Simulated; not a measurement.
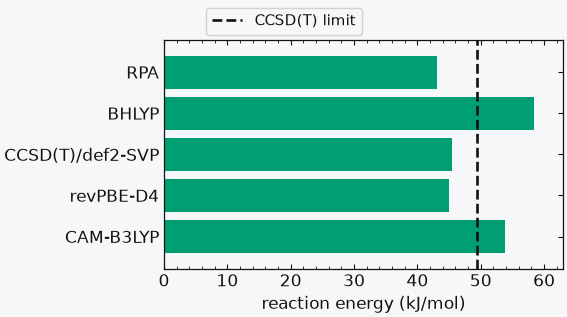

Electronic reaction energy of ZnAlNH₃Cl ([NH2][Zn][AlH][Cl]) + C₂H₉PSi (CC[SiH2]P) → AlSiPH₅Cl (P[SiH2][AlH][Cl]) + C₂H₇NZn (C[CH2][Zn][NH2]) (SMILES in brackets) at several levels (functionals in def2-TZVPP unless a basis is named), isolated molecules at PBE0-D4 triple-zeta geometries, minima by their frequencies, no zero-point or thermal terms. The line is frozen-core CCSD(T) at the basis limit (MP2 extrapolated from triple and quadruple zeta, plus CCSD(T) less MP2 in a smaller set). Choice of cores on heavy atoms: Zn/Cu 3s3p. RPA holds a correlation term that converges slowly with the basis, so part of the distance to the limit is basis error. No dispersion term is added to BHLYP and CAM-B3LYP. The distance of CCSD(T)/def2-SVP to the limit includes basis error.

### What do zero-point energy and temperature add?

Zero-point change −2.4 kJ/mol; at 298.15 K and 1 bar the CCSD(T) limit plus thermal terms gives an enthalpy of reaction of 47.3 and a free energy of 44.1 kJ/mol (harmonic PBE0-D4 modes, ideal gas).

### Which level comes closest to the line (CCSD(T) limit), and which misses most?

Closest CCSD(T)/def2-SVP (45.5 kJ/mol), against 49.5 kJ/mol; farthest BHLYP (58.4 kJ/mol).

Caveats: no scalar relativity up to krypton; one conformer of each flexible molecule.
